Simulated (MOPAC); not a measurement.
# CH$_{6}$BClOSi: geometry relaxation (part 3 of 3)

Continued. System: CH$_{6}$BClOSi. Method: PM6-DH+, closed shell, dispersion DH+ (MOPAC 23.2.5). The atoms were displaced at random from an optimised geometry.

## Trajectory as extended XYZ, continued
```
11
Properties=species:S:1:pos:R:3:forces:R:3 step=41 energy=-6.33081
C    -0.7762   -0.7880    1.5667    0.0010   0.0002   0.0002
B     0.1755   -0.7366    0.3306    0.0001  -0.0001   0.0004
Cl    1.2663   -2.0894   -0.0127    0.0004  -0.0003   0.0003
O     0.2276    0.3113   -0.5235   -0.0009   0.0001  -0.0002
Si    0.3123    1.5767   -1.5799    0.0000   0.0000   0.0004
H    -0.1786   -0.7908    2.4830   -0.0019  -0.0002  -0.0002
H    -1.4542    0.0667    1.5871    0.0018  -0.0002   0.0002
H    -1.3619   -1.7110    1.5478    0.0000   0.0004  -0.0006
H    -0.6020    2.6164   -1.1060   -0.0003   0.0003  -0.0004
H     1.6916    2.0651   -1.5918   -0.0003  -0.0004  -0.0002
H    -0.0936    1.0899   -2.8989    0.0000   0.0002   0.0002
11
Properties=species:S:1:pos:R:3:forces:R:3 step=43 energy=-6.33082
C    -0.7761   -0.7881    1.5668   -0.0004   0.0000  -0.0004
B     0.1755   -0.7365    0.3307    0.0006   0.0001   0.0001
Cl    1.2664   -2.0892   -0.0129    0.0003  -0.0001   0.0005
O     0.2273    0.3114   -0.5234    0.0001   0.0001  -0.0002
Si    0.3124    1.5766   -1.5799   -0.0007  -0.0001  -0.0001
H    -0.1790   -0.7910    2.4834    0.0000  -0.0009   0.0003
H    -1.4540    0.0667    1.5873    0.0007   0.0007   0.0000
H    -1.3619   -1.7110    1.5475   -0.0001   0.0001  -0.0003
H    -0.6019    2.6164   -1.1063    0.0001   0.0006  -0.0001
H     1.6918    2.0648   -1.5920   -0.0003  -0.0003   0.0005
H    -0.0934    1.0898   -2.8989   -0.0002  -0.0003  -0.0002
11
Properties=species:S:1:pos:R:3:forces:R:3 step=45 energy=-6.33082
C    -0.7760   -0.7881    1.5669   -0.0006   0.0001  -0.0002
B     0.1755   -0.7365    0.3308    0.0004   0.0006  -0.0006
Cl    1.2665   -2.0891   -0.0129    0.0002   0.0006   0.0004
O     0.2268    0.3114   -0.5235    0.0009  -0.0003   0.0000
Si    0.3124    1.5765   -1.5800   -0.0003  -0.0004  -0.0001
H    -0.1793   -0.7916    2.4837    0.0012  -0.0011   0.0004
H    -1.4535    0.0669    1.5877   -0.0001   0.0004  -0.0003
H    -1.3619   -1.7109    1.5470   -0.0013   0.0001   0.0001
H    -0.6017    2.6168   -1.1068    0.0001   0.0001   0.0001
H     1.6920    2.0642   -1.5915   -0.0004   0.0000   0.0001
H    -0.0932    1.0898   -2.8991   -0.0001  -0.0002   0.0000
11
Properties=species:S:1:pos:R:3:forces:R:3 step=46 energy=-6.33082
C    -0.7760   -0.7881    1.5669   -0.0003   0.0001  -0.0001
B     0.1756   -0.7364    0.3308    0.0001   0.0004  -0.0004
Cl    1.2665   -2.0892   -0.0128    0.0004   0.0006   0.0003
O     0.2270    0.3114   -0.5235    0.0007  -0.0002   0.0001
Si    0.3123    1.5766   -1.5800   -0.0001  -0.0003  -0.0001
H    -0.1793   -0.7917    2.4837    0.0009  -0.0009   0.0002
H    -1.4535    0.0670    1.5876    0.0001   0.0003  -0.0002
H    -1.3620   -1.7109    1.5468   -0.0014   0.0002   0.0001
H    -0.6017    2.6169   -1.1069    0.0001  -0.0001   0.0001
H     1.6919    2.0643   -1.5915   -0.0004   0.0001   0.0000
H    -0.0933    1.0898   -2.8990   -0.0001  -0.0001   0.0001
11
Properties=species:S:1:pos:R:3:forces:R:3 step=48 energy=-6.33082
C    -0.7760   -0.7880    1.5667    0.0001  -0.0001  -0.0001
B     0.1758   -0.7364    0.3308   -0.0006  -0.0003   0.0002
Cl    1.2664   -2.0894   -0.0127    0.0010   0.0005   0.0000
O     0.2274    0.3115   -0.5234   -0.0003   0.0001   0.0001
Si    0.3121    1.5766   -1.5800    0.0005   0.0001  -0.0002
H    -0.1793   -0.7922    2.4836    0.0002  -0.0003  -0.0002
H    -1.4533    0.0672    1.5875    0.0006   0.0000   0.0003
H    -1.3622   -1.7107    1.5464   -0.0014   0.0004   0.0000
H    -0.6019    2.6170   -1.1068    0.0001  -0.0008   0.0001
H     1.6916    2.0645   -1.5916    0.0000   0.0003  -0.0004
H    -0.0936    1.0896   -2.8989   -0.0001   0.0001   0.0001
11
Properties=species:S:1:pos:R:3:forces:R:3 step=49 energy=-6.33082
C    -0.7760   -0.7881    1.5669   -0.0002  -0.0002  -0.0001
B     0.1756   -0.7364    0.3308   -0.0003  -0.0002   0.0001
Cl    1.2665   -2.0891   -0.0128    0.0008   0.0004   0.0001
O     0.2269    0.3114   -0.5235    0.0004   0.0000   0.0001
Si    0.3123    1.5766   -1.5801   -0.0001   0.0002  -0.0002
H    -0.1792   -0.7925    2.4837    0.0005  -0.0004  -0.0001
H    -1.4532    0.0671    1.5879    0.0003   0.0002   0.0003
H    -1.3622   -1.7107    1.5465   -0.0015   0.0003   0.0000
H    -0.6016    2.6170   -1.1070   -0.0001  -0.0004   0.0000
H     1.6919    2.0641   -1.5914    0.0003   0.0003  -0.0002
H    -0.0932    1.0898   -2.8991   -0.0003  -0.0001   0.0000
11
Properties=species:S:1:pos:R:3:forces:R:3 step=51 energy=-6.33082
C    -0.7761   -0.7880    1.5667   -0.0006  -0.0002   0.0002
B     0.1758   -0.7365    0.3308    0.0000   0.0000   0.0001
Cl    1.2668   -2.0892   -0.0123    0.0006   0.0005   0.0000
O     0.2272    0.3112   -0.5237    0.0010  -0.0002   0.0001
Si    0.3121    1.5766   -1.5801   -0.0010   0.0000  -0.0001
H    -0.1795   -0.7951    2.4837    0.0005   0.0004  -0.0006
H    -1.4514    0.0687    1.5887    0.0008   0.0000   0.0009
H    -1.3644   -1.7092    1.5449   -0.0013   0.0001  -0.0009
H    -0.6019    2.6166   -1.1062   -0.0003   0.0002   0.0001
H     1.6914    2.0647   -1.5924    0.0008  -0.0002   0.0006
H    -0.0940    1.0900   -2.8990   -0.0005  -0.0005  -0.0003
11
Properties=species:S:1:pos:R:3:forces:R:3 step=53 energy=-6.33084
C    -0.7764   -0.7874    1.5658    0.0000  -0.0009  -0.0017
B     0.1767   -0.7365    0.3308    0.0005   0.0010  -0.0001
Cl    1.2678   -2.0895   -0.0106    0.0013  -0.0003  -0.0005
O     0.2289    0.3108   -0.5241    0.0006  -0.0003   0.0000
Si    0.3110    1.5765   -1.5802   -0.0020  -0.0005   0.0000
H    -0.1811   -0.8066    2.4832    0.0027   0.0023   0.0023
H    -1.4442    0.0749    1.5925   -0.0006   0.0033   0.0020
H    -1.3731   -1.7030    1.5375   -0.0028  -0.0038  -0.0030
H    -0.6032    2.6152   -1.1040   -0.0012   0.0017   0.0002
H     1.6895    2.0668   -1.5957    0.0025  -0.0011   0.0019
H    -0.0971    1.0902   -2.8985   -0.0010  -0.0014  -0.0011
11
Properties=species:S:1:pos:R:3:forces:R:3 step=54 energy=-6.33084
C    -0.7764   -0.7873    1.5656   -0.0015  -0.0008   0.0005
B     0.1769   -0.7364    0.3309    0.0010   0.0005  -0.0002
Cl    1.2681   -2.0894   -0.0104    0.0009   0.0003  -0.0003
O     0.2291    0.3108   -0.5241    0.0003  -0.0010   0.0004
Si    0.3107    1.5764   -1.5803   -0.0017  -0.0002  -0.0001
H    -0.1815   -0.8098    2.4834    0.0011   0.0022  -0.0004
H    -1.4423    0.0766    1.5938    0.0011   0.0006   0.0021
H    -1.3753   -1.7015    1.5353   -0.0016  -0.0013  -0.0025
H    -0.6033    2.6150   -1.1038   -0.0014   0.0020   0.0001
H     1.6892    2.0667   -1.5961    0.0028  -0.0008   0.0017
H    -0.0977    1.0901   -2.8985   -0.0010  -0.0015  -0.0012
11
Properties=species:S:1:pos:R:3:forces:R:3 step=56 energy=-6.33087
C    -0.7767   -0.7872    1.5652   -0.0034  -0.0016   0.0045
B     0.1777   -0.7360    0.3314    0.0010  -0.0007   0.0001
Cl    1.2698   -2.0886   -0.0088    0.0010   0.0002   0.0000
O     0.2295    0.3106   -0.5244   -0.0011  -0.0011   0.0006
Si    0.3096    1.5759   -1.5810    0.0003   0.0006   0.0000
H    -0.1832   -0.8269    2.4835   -0.0026   0.0013  -0.0059
H    -1.4320    0.0846    1.6020    0.0035  -0.0049   0.0012
H    -1.3868   -1.6940    1.5240    0.0017   0.0052  -0.0002
H    -0.6037    2.6146   -1.1033   -0.0023   0.0025  -0.0003
H     1.6881    2.0660   -1.5980    0.0029  -0.0004   0.0006
H    -0.1003    1.0894   -2.8987   -0.0010  -0.0013  -0.0006
11
Properties=species:S:1:pos:R:3:forces:R:3 step=57 energy=-6.33088
C    -0.7767   -0.7875    1.5654   -0.0017  -0.0009   0.0025
B     0.1776   -0.7358    0.3315    0.0005  -0.0008   0.0004
Cl    1.2703   -2.0879   -0.0085    0.0013  -0.0004  -0.0001
O     0.2288    0.3107   -0.5244   -0.0012  -0.0003   0.0003
Si    0.3096    1.5757   -1.5813    0.0008   0.0005   0.0003
H    -0.1833   -0.8322    2.4834   -0.0015  -0.0002  -0.0036
H    -1.4290    0.0863    1.6054    0.0018  -0.0029   0.0004
H    -1.3900   -1.6920    1.5209    0.0006   0.0038   0.0004
H    -0.6032    2.6150   -1.1040   -0.0022   0.0022  -0.0006
H     1.6884    2.0649   -1.5981    0.0023  -0.0002  -0.0001
H    -0.1005    1.0890   -2.8990   -0.0007  -0.0008  -0.0001
11
Properties=species:S:1:pos:R:3:forces:R:3 step=59 energy=-6.33088
C    -0.7767   -0.7878    1.5657   -0.0008  -0.0005   0.0001
B     0.1773   -0.7359    0.3315    0.0004   0.0000  -0.0005
Cl    1.2705   -2.0875   -0.0088    0.0004   0.0003   0.0001
O     0.2281    0.3108   -0.5242    0.0000  -0.0005   0.0005
Si    0.3098    1.5756   -1.5814   -0.0004   0.0002  -0.0002
H    -0.1831   -0.8323    2.4833    0.0013   0.0005   0.0003
H    -1.4291    0.0859    1.6056    0.0001   0.0007   0.0007
H    -1.3899   -1.6920    1.5218   -0.0013  -0.0009  -0.0010
H    -0.6029    2.6156   -1.1052   -0.0010   0.0010   0.0000
H     1.6890    2.0641   -1.5978    0.0015  -0.0002   0.0003
H    -0.1000    1.0885   -2.8990   -0.0004  -0.0007  -0.0003
11
Properties=species:S:1:pos:R:3:forces:R:3 step=61 energy=-6.33089
C    -0.7768   -0.7884    1.5662   -0.0006  -0.0004   0.0003
B     0.1769   -0.7356    0.3317    0.0001   0.0002   0.0000
Cl    1.2705   -2.0868   -0.0094    0.0001   0.0003   0.0003
O     0.2272    0.3113   -0.5237    0.0003  -0.0003   0.0001
Si    0.3103    1.5754   -1.5816   -0.0005   0.0001  -0.0002
H    -0.1825   -0.8327    2.4835   -0.0001   0.0001  -0.0004
H    -1.4296    0.0849    1.6067    0.0009  -0.0001   0.0005
H    -1.3895   -1.6929    1.5223   -0.0003   0.0002  -0.0005
H    -0.6022    2.6165   -1.1071    0.0000   0.0000   0.0002
H     1.6899    2.0628   -1.5974    0.0002   0.0000   0.0000
H    -0.0991    1.0873   -2.8990    0.0000  -0.0002  -0.0002
11
Properties=species:S:1:pos:R:3:forces:R:3 step=62 energy=-6.33089
C    -0.7768   -0.7882    1.5660   -0.0004  -0.0002   0.0002
B     0.1770   -0.7357    0.3317    0.0000   0.0001   0.0000
Cl    1.2705   -2.0870   -0.0092    0.0002   0.0003   0.0002
O     0.2274    0.3112   -0.5238    0.0002   0.0000   0.0001
Si    0.3101    1.5755   -1.5816   -0.0003   0.0000  -0.0001
H    -0.1825   -0.8325    2.4834   -0.0001  -0.0001  -0.0003
H    -1.4295    0.0852    1.6064    0.0006   0.0000   0.0004
H    -1.3896   -1.6927    1.5222   -0.0002   0.0003  -0.0005
H    -0.6024    2.6163   -1.1066   -0.0001   0.0000   0.0001
H     1.6897    2.0631   -1.5975    0.0002  -0.0001   0.0000
H    -0.0993    1.0876   -2.8990   -0.0001  -0.0002  -0.0001
11
Properties=species:S:1:pos:R:3:forces:R:3 step=64 energy=-6.33089
C    -0.7768   -0.7882    1.5660   -0.0001   0.0000   0.0001
B     0.1770   -0.7357    0.3316    0.0000   0.0001   0.0000
Cl    1.2705   -2.0871   -0.0092    0.0002   0.0002   0.0002
O     0.2275    0.3112   -0.5239    0.0000   0.0000   0.0000
Si    0.3101    1.5755   -1.5815   -0.0001  -0.0001  -0.0001
H    -0.1826   -0.8323    2.4833   -0.0001  -0.0004  -0.0001
H    -1.4294    0.0853    1.6063    0.0004   0.0001   0.0003
H    -1.3897   -1.6926    1.5221   -0.0002   0.0002  -0.0003
H    -0.6025    2.6162   -1.1064    0.0000   0.0000   0.0000
H     1.6896    2.0632   -1.5975    0.0000  -0.0001   0.0000
H    -0.0994    1.0877   -2.8990    0.0000  -0.0001  -0.0001
11
Properties=species:S:1:pos:R:3:forces:R:3 step=65 energy=-6.33089
C    -0.7768   -0.7882    1.5660   -0.0001   0.0000   0.0001
B     0.1770   -0.7358    0.3316    0.0000   0.0001   0.0000
Cl    1.2705   -2.0871   -0.0092    0.0002   0.0003   0.0002
O     0.2275    0.3112   -0.5239    0.0000   0.0000   0.0000
Si    0.3101    1.5755   -1.5815   -0.0001   0.0000  -0.0001
H    -0.1826   -0.8323    2.4833   -0.0001  -0.0004  -0.0001
H    -1.4294    0.0853    1.6063    0.0003   0.0001   0.0003
H    -1.3897   -1.6926    1.5221   -0.0002   0.0002  -0.0003
H    -0.6025    2.6162   -1.1064    0.0001   0.0000  -0.0001
H     1.6896    2.0632   -1.5975    0.0000  -0.0001   0.0000
H    -0.0995    1.0877   -2.8990    0.0000  -0.0001   0.0000
11
Properties=species:S:1:pos:R:3:forces:R:3 step=67 energy=-6.33089
C    -0.7768   -0.7882    1.5660    0.0000   0.0000   0.0000
B     0.1770   -0.7358    0.3316    0.0000   0.0000   0.0000
Cl    1.2705   -2.0871   -0.0092    0.0002   0.0002   0.0002
O     0.2275    0.3112   -0.5238   -0.0001   0.0000   0.0000
Si    0.3101    1.5755   -1.5815   -0.0001   0.0000  -0.0001
H    -0.1826   -0.8323    2.4833    0.0000  -0.0005   0.0000
H    -1.4294    0.0853    1.6063    0.0002   0.0001   0.0003
H    -1.3897   -1.6926    1.5221   -0.0002   0.0002  -0.0003
H    -0.6025    2.6163   -1.1064    0.0001   0.0000  -0.0001
H     1.6896    2.0632   -1.5975    0.0000  -0.0001   0.0000
H    -0.0994    1.0876   -2.8990    0.0000  -0.0001   0.0000
```

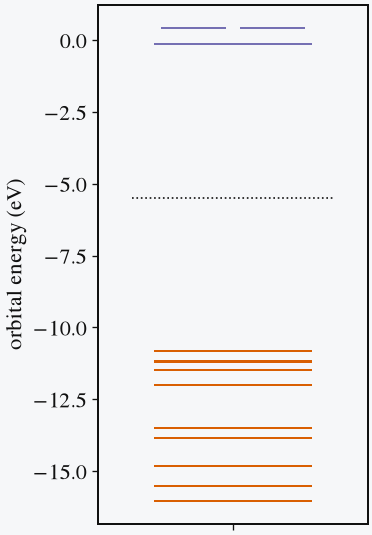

*Orbital energies near the frontier; the dotted line parts filled from empty levels, and levels within 0.02 eV of each other stand side by side.*

Highest filled −10.84 eV, lowest empty −0.12 eV, 10.72 eV apart.

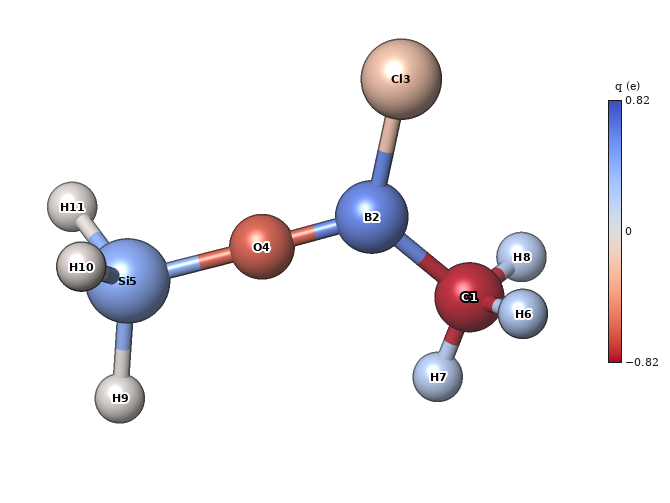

*Mulliken charges, as the colour of each atom (ball-and-stick view, seen at a tilt; atoms are numbered from 1 in the order of the input).*

By element: C −0.78, B +0.60, Cl −0.20, O −0.62, Si +0.44 and H −0.03 to +0.22 e.

The run was set up as follows.

## Input (ch6bclosi.mop)
```
PM6-DH+ CYCLES=300 MULLIK PRECISE DISP GNORM=0.02 AUX(PRECISION=6) THREADS=1
CH6BClOSi

C     -0.750011    -0.989460     1.665692
B      0.031800    -0.560802     0.377532
Cl     1.253990    -1.668577    -0.289560
O     -0.180572     0.600085    -0.231308
Si     0.476927     1.309588    -1.586678
H     -0.053748    -1.160538     2.497878
H     -1.465050    -0.235626     1.972518
H     -1.259556    -1.929803     1.503187
H     -0.193289     2.609278    -1.766192
H      1.955316     1.502743    -1.400642
H      0.228359     0.433701    -2.767808
```

Command:
```bash
mopac ch6bclosi.mop
```

## Summary

- outcome: converged
- total energy: −32.427026 hartree
- dispersion energy: −0.000832 hartree
- heat of formation: −145.99 kcal/mol
- basis functions: 36
- largest force: 0.000 eV/Å
- HOMO: −10.84 eV
- LUMO: −0.12 eV
- dipole moment: 1.91 D
- hardware: 1 thread of AMD EPYC (Zen 3), 176 GiB of memory available, shared host
- wall time: 0.59 s
- peak memory: 0.094 GiB

## Remarks

MOPAC's energies along a path are heats of formation.
